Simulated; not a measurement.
# Two runs on C$_{2}$H$_{6}$BrNSi

System: C$_{2}$H$_{6}$BrNSi.
Method of run A: RKS PBE-D4/def2-TZVPP.

The geometry comes from this level: PBE0-D4/def2-TZVP. Text and figures count atoms from 1; the logs count them from 0 in places.

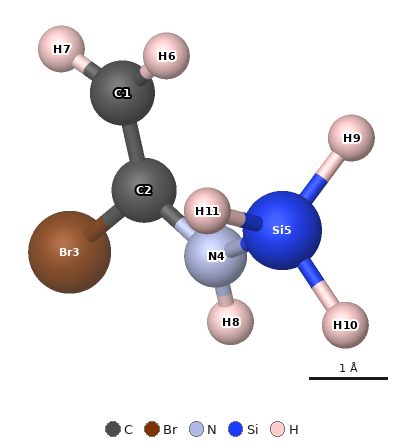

**Figure 1.** The structure as given in the input (ball-and-stick view, seen at a tilt; atoms are numbered from 1 in the order of the input). Bond lengths as drawn: Br–C 1.90 Å, C–C 1.33 Å, C–H 1.08 Å, C–N 1.37 Å, H–N 1.01 Å, H–Si 1.48 to 1.49 Å and N–Si 1.74 Å.

## Input, run A
```yaml
crystal:
  periodic: [false, false, false]
  atoms:
    - {symbol: C, position_ang: [0.113097, 1.370506, 1.014384]}
    - {symbol: C, position_ang: [-0.218471, 0.087809, 1.134163]}
    - {symbol: Br, position_ang: [-0.597977, -0.630131, 2.853218]}
    - {symbol: N, position_ang: [-0.302412, -0.842830, 0.128759]}
    - {symbol: Si, position_ang: [0.218092, -0.576377, -1.508076]}
    - {symbol: H, position_ang: [0.295522, 1.799082, 0.034841]}
    - {symbol: H, position_ang: [0.206936, 2.010501, 1.876803]}
    - {symbol: H, position_ang: [-0.729215, -1.716714, 0.384915]}
    - {symbol: H, position_ang: [-0.572845, 0.492796, -2.172071]}
    - {symbol: H, position_ang: [0.004160, -1.871503, -2.196476]}
    - {symbol: H, position_ang: [1.648315, -0.180139, -1.529761]}
basis:
  gaussian: {orbitals: def2-TZVPP}
hamiltonian: {xc: pbe, dispersion: d4}
output: {forces: true, orbitals: {seedname: orbitals}}
```

Command:
```bash
dft run in.yaml --threads 4 --pin off --events-out ev --progress --plain --max-ram 10444MiB
```

Hardware: 4 threads of Arm Neoverse V1, 23 GiB of memory available, shared host.

## Output (run A)
```
Functional definition: PBE
  parameter kappa = 0.804
  parameter beta = 0.06672455060314922
  exchange = pbe_x(kappa = kappa, mu = beta*pi^2/3)
  correlation = pbe_c(beta = beta)
1533 factors; their error is unknown
mean field evaluation 1: about -81550.4641 eV, gradient 8.9e1 eV
mean field evaluation 2: about -81467.3290 eV, gradient 1.8e2 eV
mean field evaluation 4: about -81565.5283 eV, gradient 3.2e1 eV
mean field evaluation 8: about -81567.9687 eV, gradient 2.8e-1 eV
mean field evaluation 16: about -81567.9147 eV, gradient 6.9e-3 eV
mean field -81567.91472388 eV, -2997.5655773843 hartree, gradient 5.7e-5 eV, S^2 0.000000; 0 other end points of the search recorded, 0 dependent functions left out
the calculation of the forces begins
reference -81567.91476839 eV, -2997.5655790199 hartree; 37, 37 occupied and 230, 230 virtual orbitals, 1533 factors
Total energy: -81568.19980220 eV, -2997.5760538192 hartree
Atom 0 at     0.113097     1.370506     1.014384 Å, force     0.116361     0.433746    -0.032612 eV/Å
Atom 1 at    -0.218471     0.087809     1.134163 Å, force    -0.076386    -0.212933     0.037854 eV/Å
Atom 2 at    -0.597977    -0.630131     2.853218 Å, force    -0.086674    -0.163775     0.365285 eV/Å
Atom 3 at    -0.302412    -0.842830     0.128759 Å, force     0.028438    -0.041388    -0.073369 eV/Å
Atom 4 at     0.218092    -0.576377    -1.508076 Å, force     0.056863     0.028489    -0.189820 eV/Å
Atom 5 at     0.295522     1.799082     0.034841 Å, force     0.033462     0.104402    -0.198919 eV/Å
Atom 6 at     0.206936     2.010501     1.876803 Å, force     0.032059     0.148714     0.162553 eV/Å
Atom 7 at    -0.729215    -1.716714     0.384915 Å, force    -0.151814    -0.321354     0.083123 eV/Å
Atom 8 at    -0.572845     0.492796    -2.172071 Å, force    -0.082406     0.115705    -0.078323 eV/Å
Atom 9 at     0.004160    -1.871503    -2.196476 Å, force    -0.024230    -0.134980    -0.070812 eV/Å
Atom 10 at     1.648315    -0.180139    -1.529761 Å, force     0.154327     0.043373    -0.004960 eV/Å
Dipole moment:    -0.018154    -0.147859    -0.268457 e Å
```

For run B the input was changed thus:
```diff
-hamiltonian: {xc: pbe, dispersion: d4}
+hamiltonian: {xc: {name: wB97M-V}}
```

Predict how the results change.

The total energies belong to different models, so their difference says nothing on which is more stable or more accurate. The largest force goes from 0.450 to 0.376 eV/Å. The HOMO goes from −5.40 to −8.71 eV. The LUMO goes from −1.15 to 1.80 eV. The dipole moment goes from 1.47 to 1.42 D. On the same kind of shared host run B took about 5.2 times as long.

## Output (run B)
```
Functional definition: wB97M-V
  parameter omega = 0.3/bohr
  parameter cx = 0.15
  parameter cx01 = 1.007
  parameter cx10 = 0.259
  parameter css00 = 0.443
  parameter css04 = -1.437
  parameter css10 = -4.535
  parameter css20 = -3.390
  parameter css43 = 4.278
  parameter cos00 = 1.000
  parameter cos10 = 1.358
  parameter cos20 = 2.924
  parameter cos21 = -8.812
  parameter cos60 = -1.390
  parameter cos61 = 9.142
  parameter b = 6.0
  parameter c = 0.01
  gx(w, u) = 1 - cx + cx01*u + cx10*w
  gss(w, u) = css00 + css04*u^4 + css10*w + css20*w^2 + css43*w^4*u^3
  gos(w, u) = cos00 + cos10*w + (cos20 + cos21*u)*w^2 + (cos60 + cos61*u)*w^6
  exchange = spin_sum(e_x_unif_sr(omega)*gx(b97_w, b97_u_x)) + cx*exact_x_sr(omega) + exact_x_lr(omega)
  correlation = spin_sum(e_c_pw_mod_same_spin*gss(b97_w, b97_u_same))
      + integral(e_c_pw_mod_opposite_spin*gos(b97_w_opposite, b97_u_opposite)) + vv10(b, c)
1568 factors; their error is unknown
337 factors; integrals over basis functions are off by at most 2.9e-5 eV
mean field evaluation 1: about -81575.6801 eV, gradient 5.1e1 eV
mean field evaluation 2: about -81577.0569 eV, gradient 4.4e1 eV
mean field evaluation 4: about -81580.8610 eV, gradient 2.4e0 eV
mean field evaluation 8: about -81580.8811 eV, gradient 7.5e-2 eV
mean field evaluation 16: about -81581.1332 eV, gradient 2.0e-4 eV
mean field -81581.13316866 eV, -2998.0513462701 hartree, gradient 6.3e-5 eV, S^2 0.000000; 0 other end points of the search recorded, 0 dependent functions left out
the calculation of the forces begins
reference -81581.13322202 eV, -2998.0513482310 hartree; 37, 37 occupied and 230, 230 virtual orbitals, 1568 factors
Total energy: -81581.13322202 eV, -2998.0513482310 hartree
Atom 0 at     0.113097     1.370506     1.014384 Å, force     0.001011    -0.028172    -0.045113 eV/Å
Atom 1 at    -0.218471     0.087809     1.134163 Å, force     0.059183     0.320043     0.187934 eV/Å
Atom 2 at    -0.597977    -0.630131     2.853218 Å, force    -0.014800    -0.024500     0.073947 eV/Å
Atom 3 at    -0.302412    -0.842830     0.128759 Å, force    -0.046480    -0.209911    -0.202648 eV/Å
Atom 4 at     0.218092    -0.576377    -1.508076 Å, force     0.057209     0.026099    -0.195631 eV/Å
Atom 5 at     0.295522     1.799082     0.034841 Å, force    -0.009052    -0.037554     0.064064 eV/Å
Atom 6 at     0.206936     2.010501     1.876803 Å, force    -0.017430    -0.056719    -0.047690 eV/Å
Atom 7 at    -0.729215    -1.716714     0.384915 Å, force     0.017414     0.026015    -0.001131 eV/Å
Atom 8 at    -0.572845     0.492796    -2.172071 Å, force     0.094482    -0.124118     0.080727 eV/Å
Atom 9 at     0.004160    -1.871503    -2.196476 Å, force     0.026971     0.153302     0.080429 eV/Å
Atom 10 at     1.648315    -0.180139    -1.529761 Å, force    -0.168508    -0.044486     0.005112 eV/Å
Dipole moment:    -0.017597    -0.135745    -0.261870 e Å
```

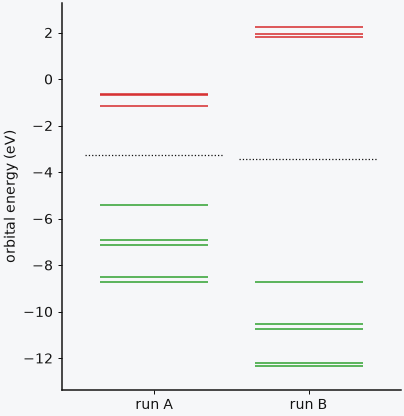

**Figure 2.** The five highest filled and three lowest empty orbital energies of the two runs; the dotted lines part filled from empty levels. The HOMO–LUMO gap is 4.25 eV in run A and 10.51 eV in run B.

## The two runs side by side

| quantity | run A | run B |
| --- | --- | --- |
| outcome | converged | converged |
| total energy (hartree) | −2997.576054 | −2998.051348 |
| HOMO (eV) | −5.40 | −8.71 |
| LUMO (eV) | −1.15 | 1.80 |
| dipole moment (D) | 1.47 | 1.42 |
| largest force (eV/Å) | 0.450 | 0.376 |
| basis functions | 267 | 267 |
| wall time (shared host) | 3.4 s | 18 s |
